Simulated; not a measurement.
Geometry relaxation, with input and output: TaAgN2

The run: geometry relaxation of TaAgN2 (R-3m, 4 atoms in the cell). Method and program: DFT PBE, scalar-relativistic, plane waves, PAW, no spin polarisation.

The structure was made by swapping elements on the sites of another compound; it need not be a known phase. It belongs to a series of runs on one base structure; here: layered alpha-NaFeO2 type (R-3m, No. 166).

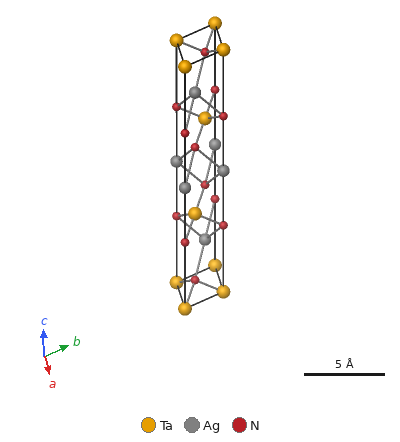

*The starting structure (ball-and-stick view of the cell 3 times as large as that of the calculation, set on its symmetry axes, seen at an oblique angle). An atom can appear more than once, as a periodic image.*

Input
```yaml
crystal:
  lattice:
    - [1.5742605135, 0.9088997312, 6.013342737]
    - [-1.5742605135, 0.9088997312, 6.013342737]
    - [0.0, -1.8177994625, 6.013342737]
  atoms:
    - { symbol: Ta, position: [0.0, 0.0, 0.0] }
    - { symbol: Ag, position: [0.5, 0.5, 0.5] }
    - { symbol: "N", position: [0.274394418, 0.274394418, 0.274394418] }
    - { symbol: "N", position: [0.725605582, 0.725605582, 0.725605582] }
basis:
  ecutwfc: 420
kpoints:
  mp_grid: { grid: [12, 12, 12] }
hamiltonian:
  xc: pbe
scf:
  occupations: { method: gaussian, width: 0.02 }
output:
  forces: true
  stress: true
  eigenvalues: true
relax:
  adjacent_minimum: "off"
  f_tol: 0.01
  max_steps: 80
  cell: { stress_tol: 0.05 }
```

Machine: 1 thread of AMD EPYC (Zen 5), 16 GiB of memory available, shared host.

Launched with:
```bash
dft run input.yaml --threads 1 --pin off --max-ram 2560MiB --backend cpu --events-out ev --progress --plain --runs-dir out
```

Output
```
basis.fft_grid_basis auto: the FFT boxes are laid along the combinations [[1, 0, -1], [0, 1, -1], [0, 0, 1]] of the cell's own vectors, 3.149, 3.149 and 6.282 Å long. The dense box has 24×24×45 points. Along the cell's own vectors, as sized, it would have 45×45×45, 3.52 times as many. Of the 12 symmetry operations that the crystal satisfies within crystal.symmetry.tolerance (time reversal apart; of a slab, those that keep its plane) the dense box along the cell's own vectors carries 12, and the one as laid loses 8 of those. basis.fft_grid_basis: typed keeps the cell's own vectors: state it where this run's energies or levels are differenced outside the engine with another run's, or held beside a run that keeps those vectors.
Engine: dft, x86_64-unknown-linux-gnu
Pseudopotentials: kind: paw
Pseudopotential: Ta, paw, valence charge 13, recommended cutoff 420 eV (normal), Ta.paw
Pseudopotential: Ag, paw, valence charge 19, recommended cutoff 420 eV (normal), Ag.paw
Pseudopotential: N, paw, valence charge 5, recommended cutoff 420 eV (normal), N.paw
Functional definition: PBE
  parameter kappa = 0.804
  parameter beta = 0.06672455060314922
  exchange = pbe_x(kappa = kappa, mu = beta*pi^2/3)
  correlation = pbe_c(beta = beta)
Crystal: 4 atoms, lattice volume = 51.625 Å³
Basis set: ecut = 420 eV, 999 PW (Γ), FFT grids on a1−a3, a2−a3, a3, exchange–correlation on 48×48×90 points (8 copies of the dense FFT grid, shifted against one another)
Bands: 26, of which v1, the nominal top of the filled ones, is band 21 counted from 1 (20 counted from 0)
Symmetry: 12 space group operations
Space group: R-3m (ITA 166), of the structure as read, at distance tolerance 3.7e-5 Å
k-points: 189 of 1728
Non-local potential: Ta, projectors of the file, l = 0: 3, l = 1: 2, l = 2: 2, l = 3: 1
Non-local potential: Ag, projectors of the file, l = 0: 3, l = 1: 2, l = 2: 2, l = 3: 1
Non-local potential: N, projectors of the file, l = 0: 2, l = 1: 2, l = 2: 1
PAW form: soft (Blöchl's): semilocal exchange-correlation on the pseudo side does not see the compensation charge
PAW one-centre angular grid: Ta, 590 points (default); XC on 64 Gauss nodes
PAW one-centre angular grid: Ag, 590 points (default); XC on 64 Gauss nodes
PAW one-centre angular grid: N, 110 points (default); XC on 64 Gauss nodes
Initial density: superposition of atomic densities (neutral atoms: chi_scale 0, normalization atom), corrected by the library's trained network
Initial wavefunctions: pseudopotential atomic-orbital guess
Functional: x = pbe(κ = 0.804, μ = 0.2195149727645171), c = pbe(β = 0.06672455060314922)
SCF iter   1: F=—  HF=-18291.854377 eV  |F-HF|=—  |Δ(HF+E_count)|=         —  Δρ=3.69e-3  dr2=8.13e-3  ethr=1.77e-3  ⟨swp⟩=6.2  Hψ=19094  notcnv=0
preconditioner: auto → none  [insulator: Δε(μ)=0.951 eV  Ē_g=8.626 eV  σ=0.020 eV  W_gap=1.00  n_scr=16 (ndim 8)  ℏωp=26.4 eV  f_vac=0.000  D(μ)=0.00/eV (n_scr^D=0)  ε∞_Penn≈10.3]
SCF iter   2: F=—  HF=-18291.855228 eV  |F-HF|=—  |Δ(HF+E_count)|=   8.51e-4  Δρ=1.57e-3  dr2=8.60e-4  ethr=1.94e-5  ⟨swp⟩=2.1  Hψ=9178  notcnv=0  defer=166
SCF iter   3: F=—  HF=-18291.855318 eV  |F-HF|=—  |Δ(HF+E_count)|=   8.98e-5  Δρ=4.29e-4  dr2=9.31e-5  ethr=2.05e-6  ⟨swp⟩=2.0  Hψ=7182  notcnv=0  defer=166
SCF iter   4: F=—  HF=-18291.855343 eV  |F-HF|=—  |Δ(HF+E_count)|=   2.54e-5  Δρ=1.07e-4  dr2=2.06e-6  ethr=2.22e-7  ⟨swp⟩=2.0  Hψ=6684  notcnv=0  defer=166
iter 5 did not close the SCF: its close was put off for the readings that it lacked (scf_convergence_deferred on its scf_iter line)
SCF iter   5: F=-18291.855345 eV  HF=-18291.855345 eV  |F-HF|=2.56e-8  |Δ(HF+E_count)|=   1.97e-6  Δρ=1.80e-5  dr2=9.02e-8  ethr=4.90e-9  ⟨swp⟩=2.8  Hψ=9288  notcnv=0  defer=166
SCF iter   6: F=-18291.855345 eV  HF=-18291.855345 eV  |F-HF|=7.36e-9  |Δ(HF+E_count)|=   1.88e-8  Δρ=5.96e-6  dr2=1.38e-8  ethr=2.15e-10  ⟨swp⟩=6.1  Hψ=19130  notcnv=0
SCF 1 converged in 6 iterations: F = -18291.855345 eV  dr2 = 1.38e-8
  greatest PAW one-centre occupation: 1.000 electrons in one spin orbital (limit 2), on the Ag atom at site 1 (counted from 0), in its partial waves of l = 0
relax step   1: F+E_penalty+E_count = -18291.85534513 eV  Δ(F+E_penalty+E_count) = +0.000e0 eV  max|allowed force component| = 2.149e-3 eV/Å  Δτ_max = 0.0000 Å  P = -0.006 GPa  Ω = 51.625 Å³  (6 SCF iters, dr2 threshold 1.00e-7 eV, accepted)
Crystal: 4 atoms, lattice volume = 51.642 Å³
Initial density: handed on by an earlier stage of this run
Initial wavefunctions: those handed on with the density
iter 1 solved again at ethr=7.78e-8 eV; its pass at ethr=3.10e-3 eV (dr2=3.27e-5 eV) is discarded
SCF iter   1: F=—  HF=-18291.855339 eV  |F-HF|=—  |Δ(HF+E_count)|=         —  Δρ=2.26e-4  dr2=2.72e-5  ethr=7.78e-8  ⟨swp⟩=3.4  Hψ=28692  notcnv=0
preconditioner: auto → none  [insulator: Δε(μ)=0.928 eV  Ē_g=8.597 eV  σ=0.020 eV  W_gap=1.00  n_scr=16 (ndim 8)  ℏωp=26.3 eV  f_vac=0.000  D(μ)=0.00/eV (n_scr^D=0)  ε∞_Penn≈10.4]
SCF iter   2: F=—  HF=-18291.855351 eV  |F-HF|=—  |Δ(HF+E_count)|=   1.26e-5  Δρ=9.14e-5  dr2=2.69e-6  ethr=6.48e-8  ⟨swp⟩=2.3  Hψ=6394  notcnv=0
SCF iter   3: F=—  HF=-18291.855351 eV  |F-HF|=—  |Δ(HF+E_count)|=   1.16e-7  Δρ=2.03e-5  dr2=1.62e-7  ethr=6.42e-9  ⟨swp⟩=2.3  Hψ=7153  notcnv=0
iter 4 did not close the SCF: its close was put off for the readings that it lacked (scf_convergence_deferred on its scf_iter line)
SCF iter   4: F=-18291.855351 eV  HF=-18291.855351 eV  |F-HF|=7.09e-10  |Δ(HF+E_count)|=   2.01e-8  Δρ=4.43e-6  dr2=6.95e-9  ethr=3.86e-10  ⟨swp⟩=2.0  Hψ=6855  notcnv=0
iter 5 did not close the SCF: its close was put off for the readings that it lacked (scf_convergence_deferred on its scf_iter line)
SCF iter   5: F=-18291.855351 eV  HF=-18291.855351 eV  |F-HF|=7.28e-12  |Δ(HF+E_count)|=   1.98e-9  Δρ=7.33e-7  dr2=1.25e-10  ethr=1.66e-11  ⟨swp⟩=2.0  Hψ=7126  notcnv=0
SCF iter   6: F=-18291.855351 eV  HF=-18291.855351 eV  |F-HF|=0.00e0  |Δ(HF+E_count)|=  6.55e-11  Δρ=1.64e-7  dr2=7.70e-12  ethr=1.00e-12  ⟨swp⟩=1.0  Hψ=13463  notcnv=0
SCF 2 converged in 6 iterations: F = -18291.855351 eV  dr2 = 7.70e-12
relax step   2: F+E_penalty+E_count = -18291.85535132 eV  Δ(F+E_penalty+E_count) = -6.183e-6 eV  max|allowed force component| = 1.015e-2 eV/Å  Δτ_max = 0.0001 Å  P = +0.025 GPa  Ω = 51.642 Å³  energy of the carried Pulay correction = -2.808e-5 eV  (6 SCF iters, dr2 threshold 7.52e-8 eV, accepted)
Crystal: 4 atoms, lattice volume = 51.657 Å³
iter 1 solved again at ethr=9.32e-9 eV; its pass at ethr=3.10e-3 eV (dr2=3.91e-6 eV) is discarded
SCF iter   1: F=—  HF=-18291.855313 eV  |F-HF|=—  |Δ(HF+E_count)|=         —  Δρ=7.17e-5  dr2=3.39e-6  ethr=9.32e-9  ⟨swp⟩=2.9  Hψ=26542  notcnv=0
preconditioner: auto → none  [insulator: Δε(μ)=0.930 eV  Ē_g=8.597 eV  σ=0.020 eV  W_gap=1.00  n_scr=16 (ndim 8)  ℏωp=26.3 eV  f_vac=0.000  D(μ)=0.00/eV (n_scr^D=0)  ε∞_Penn≈10.4]
SCF iter   2: F=—  HF=-18291.855328 eV  |F-HF|=—  |Δ(HF+E_count)|=   1.51e-5  Δρ=3.18e-5  dr2=2.37e-7  ethr=8.07e-9  ⟨swp⟩=2.0  Hψ=6291  notcnv=0
SCF iter   3: F=—  HF=-18291.855328 eV  |F-HF|=—  |Δ(HF+E_count)|=   1.38e-9  Δρ=1.07e-5  dr2=3.08e-8  ethr=5.65e-10  ⟨swp⟩=2.1  Hψ=7172  notcnv=0
iter 4 did not close the SCF: its close was put off for the readings that it lacked (scf_convergence_deferred on its scf_iter line)
SCF iter   4: F=-18291.855328 eV  HF=-18291.855328 eV  |F-HF|=1.09e-10  |Δ(HF+E_count)|=   4.50e-9  Δρ=1.82e-6  dr2=6.71e-10  ethr=7.33e-11  ⟨swp⟩=2.2  Hψ=6605  notcnv=0
iter 5 did not close the SCF: its close was put off for the readings that it lacked (scf_convergence_deferred on its scf_iter line)
SCF iter   5: F=-18291.855328 eV  HF=-18291.855328 eV  |F-HF|=7.28e-12  |Δ(HF+E_count)|=  3.20e-10  Δρ=2.39e-7  dr2=1.51e-11  ethr=1.60e-12  ⟨swp⟩=2.2  Hψ=7556  notcnv=0
SCF iter   6: F=-18291.855328 eV  HF=-18291.855328 eV  |F-HF|=3.64e-12  |Δ(HF+E_count)|=    0.00e0  Δρ=7.00e-8  dr2=2.05e-12  ethr=1.00e-12  ⟨swp⟩=1.1  Hψ=10622  notcnv=0
SCF 3 converged in 6 iterations: F = -18291.855328 eV  dr2 = 2.05e-12
relax step   3: F+E_penalty+E_count = -18291.85532793 eV  Δ(F+E_penalty+E_count) = +2.338e-5 eV  max|allowed force component| = 1.161e-6 eV/Å  Δτ_max = 0.0006 Å  P = -0.018 GPa  Ω = 51.657 Å³  energy of the carried Pulay correction = -6.999e-5 eV  (6 SCF iters, dr2 threshold 1.47e-8 eV, accepted)
Initial wavefunctions: pseudopotential atomic-orbital guess (no wavefunctions were taken with the density)
iter 1 solved again at ethr=1.15e-7 eV; its pass at ethr=3.10e-3 eV (dr2=4.83e-5 eV) is discarded
SCF iter   1: F=—  HF=-18291.855380 eV  |F-HF|=—  |Δ(HF+E_count)|=         —  Δρ=5.05e-5  dr2=3.00e-8  ethr=1.15e-7  ⟨swp⟩=3.0  Hψ=31926  notcnv=0
SCF iter   2: F=—  HF=-18291.855408 eV  |F-HF|=—  |Δ(HF+E_count)|=   2.82e-5  Δρ=2.53e-5  dr2=8.34e-9  ethr=7.15e-11  ⟨swp⟩=3.2  Hψ=9756  notcnv=0
SCF iter   3: F=—  HF=-18291.855410 eV  |F-HF|=—  |Δ(HF+E_count)|=   1.90e-6  Δρ=2.92e-6  dr2=2.30e-9  ethr=1.99e-11  ⟨swp⟩=2.0  Hψ=7371  notcnv=0
SCF iter   4: F=—  HF=-18291.855410 eV  |F-HF|=—  |Δ(HF+E_count)|=   1.41e-8  Δρ=6.03e-7  dr2=1.50e-10  ethr=5.47e-12  ⟨swp⟩=2.0  Hψ=6909  notcnv=0
iter 5 did not close the SCF: its close was put off for the readings that it lacked (scf_convergence_deferred on its scf_iter line)
SCF iter   5: F=-18291.855410 eV  HF=-18291.855410 eV  |F-HF|=1.09e-11  |Δ(HF+E_count)|=  4.37e-11  Δρ=2.78e-7  dr2=3.24e-11  ethr=1.00e-12  ⟨swp⟩=1.0  Hψ=4914  notcnv=0
iter 6 did not close the SCF: its close was put off for the readings that it lacked (scf_convergence_deferred on its scf_iter line)
SCF iter   6: F=-18291.855410 eV  HF=-18291.855410 eV  |F-HF|=0.00e0  |Δ(HF+E_count)|=    0.00e0  Δρ=4.86e-8  dr2=8.87e-13  ethr=1.00e-12  ⟨swp⟩=1.0  Hψ=4914  notcnv=0
iter 7 did not close the SCF: its close was put off for the readings that it lacked (scf_convergence_deferred on its scf_iter line)
SCF iter   7: F=-18291.855410 eV  HF=-18291.855410 eV  |F-HF|=7.28e-12  |Δ(HF+E_count)|=  7.28e-12  Δρ=7.23e-9  dr2=1.75e-14  ethr=1.00e-12  ⟨swp⟩=1.0  Hψ=4914  notcnv=0
iter 8 did not close the SCF: its close was put off for the readings that it lacked (scf_convergence_deferred on its scf_iter line)
SCF iter   8: F=-18291.855410 eV  HF=-18291.855410 eV  |F-HF|=0.00e0  |Δ(HF+E_count)|=  7.28e-12  Δρ=1.82e-9  dr2=5.38e-16  ethr=1.00e-12  ⟨swp⟩=1.0  Hψ=4914  notcnv=0
SCF iter   9: F=-18291.855410 eV  HF=-18291.855410 eV  |F-HF|=0.00e0  |Δ(HF+E_count)|=  3.64e-12  Δρ=6.69e-10  dr2=2.64e-16  ethr=1.00e-12  ⟨swp⟩=1.7  Hψ=10901  notcnv=0
SCF 4 converged in 9 iterations: F = -18291.855410 eV  dr2 = 2.64e-16
relax step   4: F+E_penalty+E_count = -18291.85541014 eV  Δ(F+E_penalty+E_count) = -8.221e-5 eV  max|allowed force component| = 1.083e-5 eV/Å  Δτ_max = 0.0000 Å  P = -0.016 GPa  Ω = 51.657 Å³  stress off target by 2.04e-2 GPa  SCF on the basis re-selected at this cell (its energy is not comparable with the rows above)  (9 SCF iters)
```

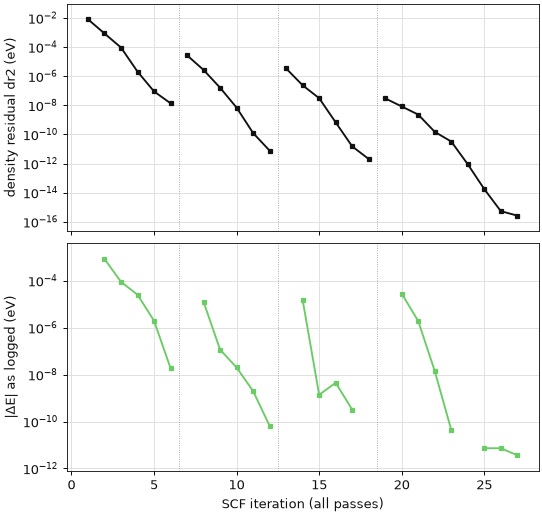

*Convergence of the self-consistent field: density residual dr2 and size of the energy change against the SCF iteration. The dotted lines part the SCF passes of the relaxation: geometry steps, rejected trials and re-solves on a re-selected basis.*

The passes take 6, 6, 6 and 9 iterations.

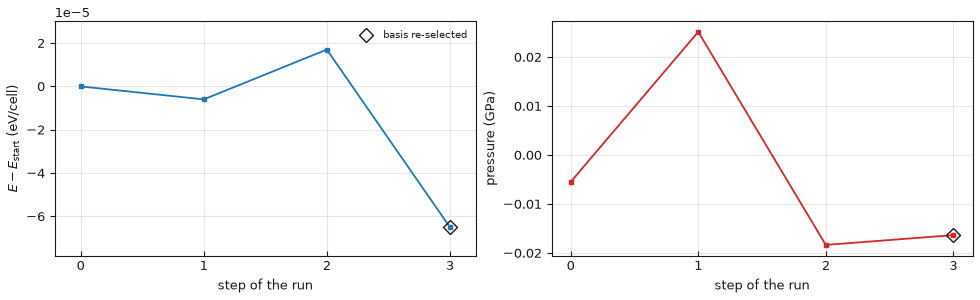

*Progress of the relaxation, step by step (the first geometry is step 0 here and step 1 in the log).*

The energy rises by next to nothing (0.0 meV per cell of the calculation) in 2 geometry steps. Largest force component: 0.0021 eV/Å at the start, under 0.0001 eV/Å at the end. Pressure: −0.01 GPa at the start and −0.02 GPa at the end. The atoms keep their places relative to the cell (all moves are under 0.005 Å). A last SCF at the same geometry on a re-selected plane-wave basis shifts the energy by −0.1 meV per cell of the calculation.

```
basis re-selected at this cell: Δ(F+E_penalty+E_count) = -8.221e-5 eV, ΔP = +0.002 GPa vs the last step (what re-selecting the basis moved, of the pressure what is left beyond the Pulay correction that the steps carried, after the strain that the cell walked since its last selection, with what the two solves' SCF thresholds leave and, on support functions, any second-order correction that the steps lacked; it is no measure of the basis error at this ecutwfc). This SCF's stress stands 2.04e-2 GPa from its target on what of the cell is left free (relax.cell.stress_tol is 5.00e-2 GPa) and its largest allowed force component is 1.08e-5 eV/Å (relax.f_tol is 1.00e-2 eV/Å): within both
SCF converged after 9 iterations
Free energy (F): -18291.855410 eV
Harris-Foulkes:  -18291.855410 eV  (|F-HF|=0.00e0)
Internal energy: -18291.855410 eV  (E = F + TS)
E sigma→0 (E₀):  -18291.855410 eV
Fermi energy:    14.765520 eV
--- Per-component energies (eV) ---
  E_band       = -379.761770
  E_kinetic    = 1150.910163
  E_local      = -3447.355281  (includes V_loc(G=0)·N_el)
  E_nonlocal   = 188.637063
  E_hartree    = 1441.412339
  E_xc         = -521.377421
  E_vxc        = -588.758183  (∫ρ·V_xc dr)
  E_paw        = -12555.234532  (= ΣΔE_a)
  E_vpaw       = -566.020938  (= ΣTr[D̂ρ^β])
  E_aug_tail   = 0.000727  (compensation charges beyond the density's cutoff)
  E_ewald      = -4548.848468
  E_smearing   = -0.000000  (= −TS)
  E_closure    = 0.000000  (closes the sum)
  Σ components = -18291.855410   (vs F -18291.855410, Δ=0.00e0)
--- Forces (eV/Å), atoms counted from 1 ---
  atom   1  Ta     0.00000000     0.00000000     0.00000000
  atom   2  Ag    -0.00000000     0.00000000    -0.00000000
  atom   3  N     -0.00000000    -0.00000000     0.00001083
  atom   4  N      0.00000000     0.00000000    -0.00001083
  max |Σ_I F_I| component: 1.85e-17 eV/Å
--- Stress (GPa, compression-positive) ---
       -0.020376       0.000000       0.000000
        0.000000      -0.020376      -0.000000
        0.000000      -0.000000      -0.008310
  P = ⅓ Tr σ = -0.0164 GPa (-0.164 kbar)
--- Band table (eV; the first three rows and the last of 189) ---
  k-point 0: bands = ["-76.3029", "-54.2099", "-39.8384", "-39.8384", "-39.7613", "-20.7870", "-20.4741", "-20.4741", "-1.3578", "1.3940", "7.6452", "9.3505", "9.3505", "10.4479", "11.0019", "11.0019", "11.6938", "11.6938", "12.4958", "13.8098", "13.8098", "15.2302", "15.8715", "15.8715", "17.9250", "21.4654"]
  k-point 1: bands = ["-76.3027", "-54.2078", "-39.8414", "-39.8392", "-39.7610", "-20.7797", "-20.5162", "-20.4830", "-1.2187", "1.3145", "7.7988", "9.2977", "9.4457", "10.5095", "10.9170", "11.0653", "11.4005", "11.6604", "12.8709", "13.2814", "13.5582", "15.4443", "16.0474", "16.2119", "18.0563", "20.9197"]
  k-point 2: bands = ["-76.3021", "-54.2018", "-39.8496", "-39.8413", "-39.7601", "-20.7596", "-20.6294", "-20.5074", "-0.8351", "1.1133", "8.1961", "9.2020", "9.6969", "10.6031", "10.7918", "10.9974", "11.2318", "11.5634", "12.1389", "13.1573", "13.7509", "15.7761", "16.1308", "16.8743", "18.3331", "20.3879"]
  k-point 188: bands = ["-76.3029", "-54.2099", "-39.8384", "-39.8384", "-39.7613", "-20.7874", "-20.4740", "-20.4740", "-1.2755", "1.2019", "8.7763", "9.4715", "9.4715", "9.6205", "10.8406", "10.8406", "11.2045", "11.5395", "11.5395", "14.1162", "14.1162", "15.8152", "15.8152", "17.3808", "17.7623", "20.5445"]
--- Relaxed structure (3 steps of the walk, 3 accepted, 1 SCFs on fresh bases) ---
  F+E_penalty+E_count = -18291.85541014 eV   max|allowed force component| = 1.083e-5 eV/Å   (the final SCF, on the basis selected at the relaxed cell)
  cell:  # Å, volume = 51.6567 Å³
    - [1.573574005786974, 0.9085033758142159, 6.022292870119386]
    - [-1.573574005786974, 0.9085033758142159, 6.022292870119386]
    - [9.61669781249208e-34, -1.8170067516785047, 6.022292870111832]
  atoms:
    - { symbol: Ta, position: [1.6903070075309241e-21, 1.6903070075308681e-21, 1.6903070075386499e-21] }
    - { symbol: Ag, position: [0.5000000000000001, 0.5000000000000001, 0.5000000000000001] }
    - { symbol: N, position: [0.2744233947736866, 0.2744233947736866, 0.2744233947736866] }
    - { symbol: N, position: [0.7255766052263136, 0.7255766052263136, 0.7255766052263135] }
```

Trajectory as extended XYZ (Å, eV, eV/Å), 4 frames, from step=1 to step=4
```
4
Lattice="1.5743 0.9089 6.0133 -1.5743 0.9089 6.0133 0.0000 -1.8178 6.0133" Properties=species:S:1:pos:R:3:forces:R:3 step=1 energy=-18291.85534 pressure_GPa=-0.01
Ta    0.0000    0.0000    0.0000    0.0000   0.0000   0.0000
Ag    0.0000    0.0000    9.0200    0.0000   0.0000   0.0000
N     0.0000    0.0000    4.9501    0.0000   0.0000  -0.0021
N     0.0000    0.0000   13.0899    0.0000   0.0000   0.0021
4
Lattice="1.5730 0.9082 6.0248 -1.5730 0.9082 6.0248 0.0000 -1.8164 6.0248" Properties=species:S:1:pos:R:3:forces:R:3 step=2 energy=-18291.85535 pressure_GPa=0.03
Ta    0.0000    0.0000    0.0000    0.0000   0.0000   0.0000
Ag    0.0000    0.0000    9.0372    0.0000   0.0000   0.0000
N     0.0000    0.0000    4.9595    0.0000   0.0000   0.0102
N     0.0000    0.0000   13.1150    0.0000   0.0000  -0.0102
4
Lattice="1.5736 0.9085 6.0223 -1.5736 0.9085 6.0223 0.0000 -1.8170 6.0223" Properties=species:S:1:pos:R:3:forces:R:3 step=3 energy=-18291.85533 pressure_GPa=-0.02
Ta    0.0000    0.0000    0.0000    0.0000   0.0000   0.0000
Ag    0.0000    0.0000    9.0334    0.0000   0.0000   0.0000
N     0.0000    0.0000    4.9580    0.0000   0.0000   0.0000
N     0.0000    0.0000   13.1089    0.0000   0.0000   0.0000
4
Lattice="1.5736 0.9085 6.0223 -1.5736 0.9085 6.0223 0.0000 -1.8170 6.0223" Properties=species:S:1:pos:R:3:forces:R:3 step=4 energy=-18291.85541 pressure_GPa=-0.02
Ta    0.0000    0.0000    0.0000    0.0000   0.0000   0.0000
Ag    0.0000    0.0000    9.0334    0.0000   0.0000   0.0000
N     0.0000    0.0000    4.9580    0.0000   0.0000   0.0000
N     0.0000    0.0000   13.1089    0.0000   0.0000   0.0000
```

Key numbers

- outcome: converged
- space group (tolerance 0.01 Å): R-3m (166)
- electrons treated: 42
- free energy: −18291.8554 eV
- Fermi energy: 14.766 eV
- gap on the k-point mesh: 0.93 eV
- pressure: −0.02 GPa
- final volume: 51.66 Å³
- largest force (length of the vector) at the end: under 0.001 eV/Å
- final cell: a = 6.290 Å, b = 6.290 Å, c = 6.290 Å, α = 28.97°, β = 28.97°, γ = 28.97°
- wall time: 15 s
- peak memory: 0.57 GiB

Notes

Spin–orbit coupling is left out, which matters for Ta.
